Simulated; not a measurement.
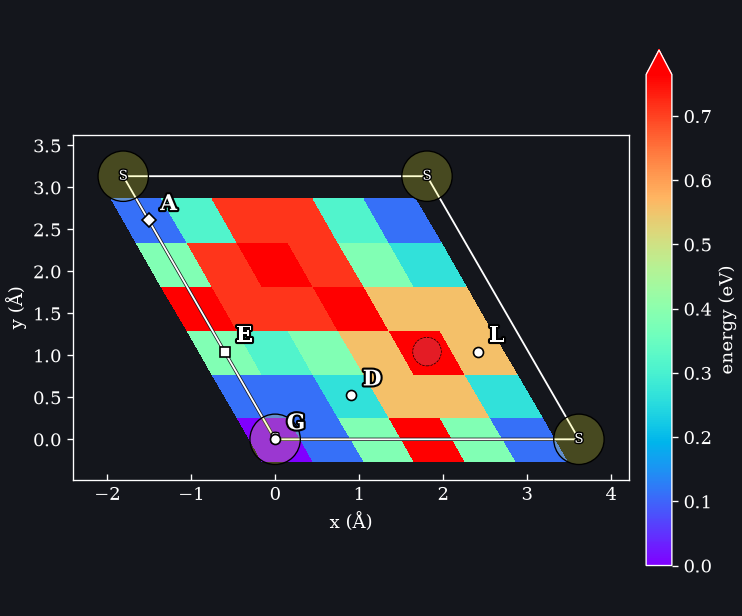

F on a two-dimensional sheet of HfS₂ of the 1T type (12 atoms of substrate and one adsorbate in a 2 × 2 cell). F is moved over the surface cell; relaxed at each place: the height of the adsorbate's atoms; substrate rigid; the origin of the map has the adsorbate above S5. Places are given modulo a cell vector. The map is drawn in real space over the plane of the surface. Grid: 6 × 6 points; 10 points were computed and 26 follow by symmetry. Places are given in fractions of the 1 × 1 surface cell. All energies are given in eV relative to the lowest grid point. Energies and slopes of some neighbouring points disagree (a jump in structure or state, or too coarse a mesh). At some places the adsorbate sinks to or below the level of the top layer. The magnetic moment jumps between some neighbouring points. Computed with DFT PBE+D3(BJ), scalar-relativistic, plane waves, PAW. Settings: cutoff 420 eV, k-mesh 6×6×1, gaussian smearing 0.05 eV, spin-polarised.

The picture shows one coloured cell a grid point, labelled circles for the atoms of the top layer and small ones for the second layer, the outline of one cell of the plane, one colour for all values above the top of the scale, lettered points.

Question: Is L the lowest point of the computed grid?

Answer: No. L lies 0.56 eV above the lowest grid point, which is at the top site over a surface S atom, (0/6, 0/6) of the cell vectors.

Question: Rank the lettered points by energy, lowest first.

Answer: G (0.00 eV), A (0.11 eV), D (0.26 eV), E (0.38 eV), L (0.56 eV).

PAW datasets: the set soft_1.

Run time: the run behind this (13 atoms in its input) took 17 min of wall time on 4 threads of AMD EPYC 9R45 (Zen 5). Command: `dft run input.yaml --threads 4 --pin off --max-ram 12288MiB --backend cpu --events-out ev --progress --plain --runs-dir out`. The host was shared, so the time is rough. The program was a development build.
